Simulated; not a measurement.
## Electronic structure of AlH$_{8}$N$_{3}$O in real space

| atom | x (Å) | y (Å) | z (Å) |
| --- | --- | --- | --- |
| Al | 0.2214 | -0.3156 | -0.0955 |
| O | 1.4708 | -0.0911 | -1.2986 |
| N | -1.2935 | -1.2430 | -0.4716 |
| N | 0.7345 | -0.3746 | 1.6452 |
| H | 0.1705 | 2.1185 | -0.9742 |
| N | -0.3971 | 1.6296 | -0.2787 |
| H | 2.0076 | -0.8413 | -1.5711 |
| H | -1.6329 | -1.3737 | -1.4214 |
| H | -1.5689 | -2.0563 | 0.0731 |
| H | 0.2134 | -0.8659 | 2.3665 |
| H | 1.7136 | -0.3538 | 1.9189 |
| H | -0.2548 | 2.0629 | 0.6361 |
| H | -1.3844 | 1.7044 | -0.5286 |

These are results of RKS B3LYP/def2-SVP, not measurements.

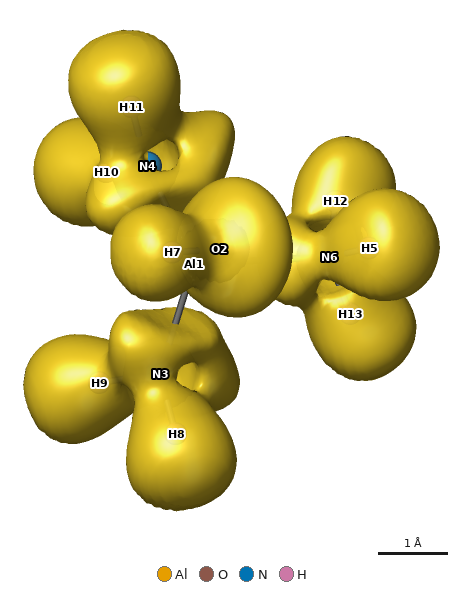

Figure 1. Isosurface of the ELF at 0.75 (yellow), seen across its widest extent. Core shells and regions of very low density are left out.

> Where are the electrons localised?

The surface consists of three joined regions spread over several atoms (H, N), in which their bonds and any lone pairs are merged and one joined region spread over several atoms (H, O), in which their bonds and any lone pairs are merged. Profiles from the grid: Al–O (1.75 Å): the ELF peaks at about 0.90 in the valence shell of O, 0.6 Å from its nucleus, and is about 0.40 at the midpoint. Al–N (1.82 Å): the ELF peaks at about 0.90 in the valence shell of N, 0.7 Å from its nucleus, and is about 0.65 at the midpoint.

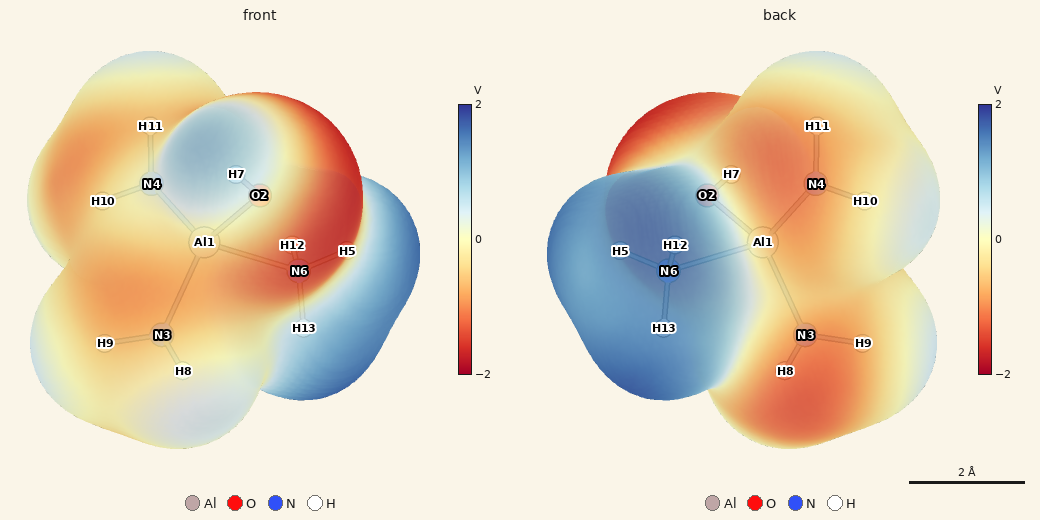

Figure 2. The electrostatic potential painted on the density surface at 0.001 e/bohr³, seen from the front and from behind; the colour scale runs from red (negative) to blue (positive).

> Where is the surface potential most negative and most positive?

The most negative region (about −1.6 V) lies over O2, the most positive (about +1.7 V) over H13. O2 is a likely acceptor of a hydrogen bond.

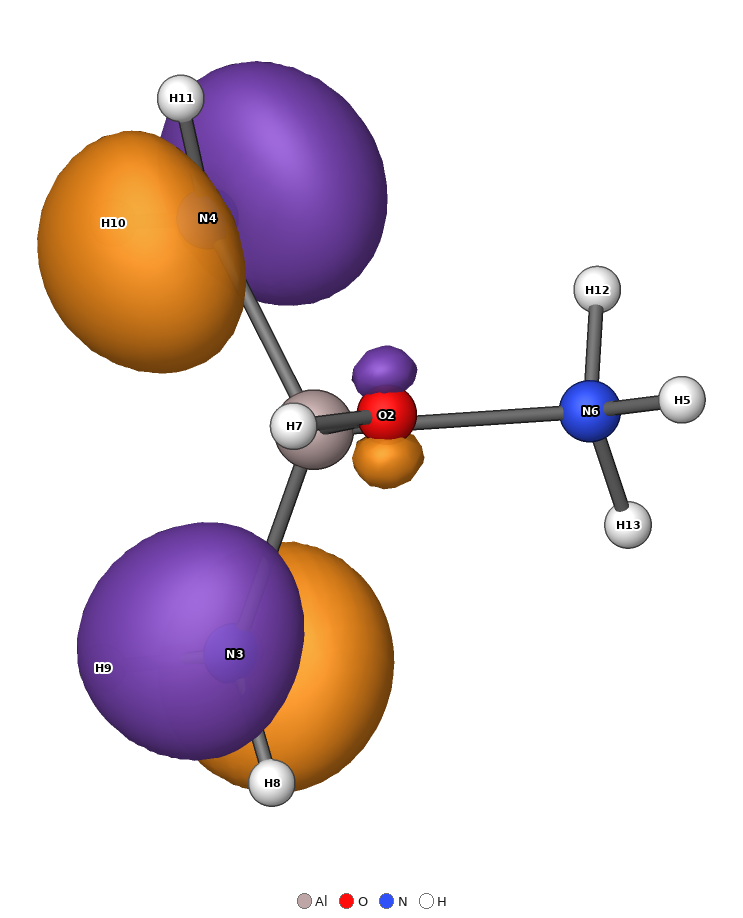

Figure 3. The HOMO at ±0.15 Å⁻³ᐟ² (orange and purple are the two phases), seen across its widest extent.

> Describe this orbital and give its energy.

It lies mainly on N4 (about 40 %) and N3 (about 40 %); largely a combination of lone pairs on N4 and N3. Its energy is −5.36 eV.

The B3LYP/def2-SVP relaxation behind this (13 atoms in its input) took 48 s of wall time on 2 threads of Arm Neoverse V1, with a peak memory of 0.25 GiB. Command: `dft run input.yaml --threads 2 --pin off --max-ram 3072MiB --backend cpu --events-out ev --progress --plain --runs-dir out`. The host was shared, so the time is rough. The program was a development build.
